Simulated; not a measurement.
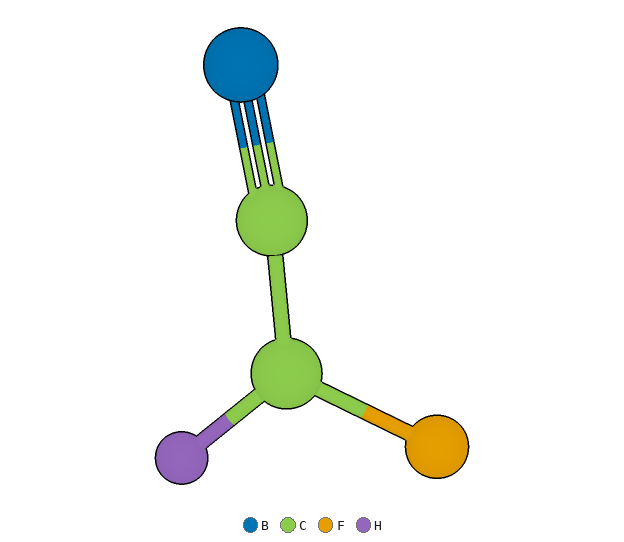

State: neutral, doublet. The computed structure is the end point of a PBE0-D4/def2-TZVP optimisation. No frequency run is at hand to confirm it as a minimum. Level of theory: UHF-CCSD(T), frozen core/def2-TZVPP.

**Give the ⟨S²⟩ of the determinant at this level.**

1.084.

**Estimate the T1 diagnostic.**

0.044.

The determinant isn't a pure spin state (⟨S²⟩ up to 1.08).

Cost: the CCSD(T)/def2-TZVPP run behind this (5 atoms in its input) needed 51 s of wall time on 2 threads of Intel Xeon Platinum 8259CL. The host was shared, so the time is rough. The program was a development build.
